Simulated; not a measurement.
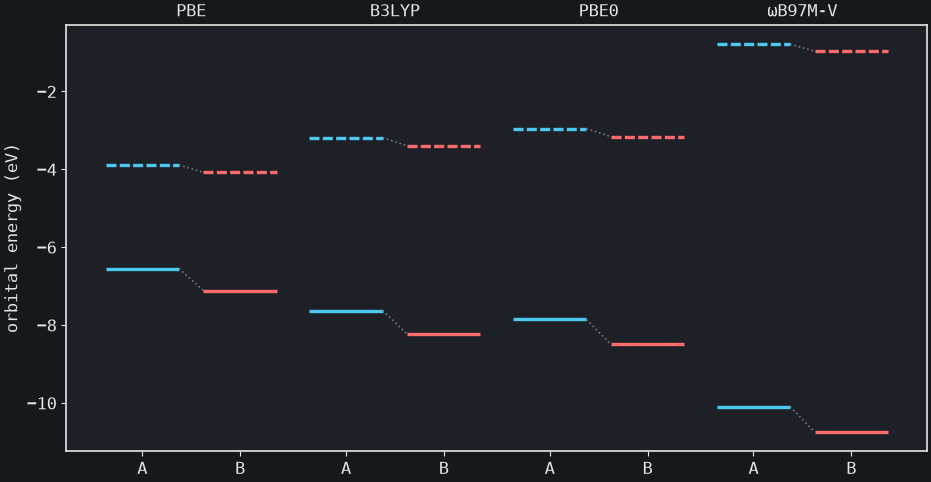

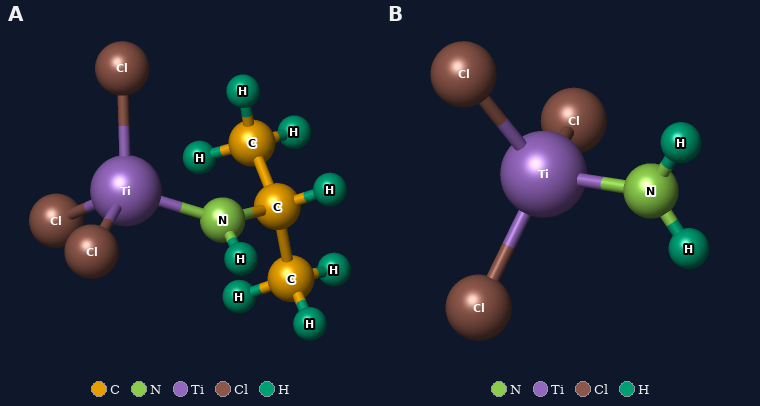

One change: A, C₃H₈Cl₃NTi (SMILES CC(C)[NH][Ti]([Cl])([Cl])[Cl]), becomes B, TiNH₂Cl₃ (SMILES [NH2][Ti]([Cl])([Cl])[Cl]). C₃H₇ on N is replaced by H. HOMO (solid) and LUMO (dashed) computed in def2-TZVPP at PBE0-D4/def2-TZVP geometries, both minima by their frequencies, gas phase.

**What does the change do to HOMO and LUMO?**

PBE: the HOMO falls by 0.57 eV, the LUMO falls by 0.20 eV, and the separation goes from 2.66 to 3.03 eV. B3LYP: the HOMO falls by 0.60 eV, the LUMO falls by 0.21 eV, and the separation goes from 4.44 to 4.84 eV. PBE0: the HOMO falls by 0.64 eV, the LUMO falls by 0.21 eV, and the separation goes from 4.90 to 5.34 eV. ωB97M-V: the HOMO falls by 0.65 eV, the LUMO falls by 0.18 eV, and the separation goes from 9.31 to 9.78 eV.

**Do the functionals agree on the effect?**

They agree on the direction for both levels; the HOMO shift lies between −0.65 and −0.57 eV and the LUMO shift between −0.21 and −0.18 eV, while the separations themselves differ by up to 6.7 eV between functionals.

Known limits of this run: one conformer of each flexible molecule.
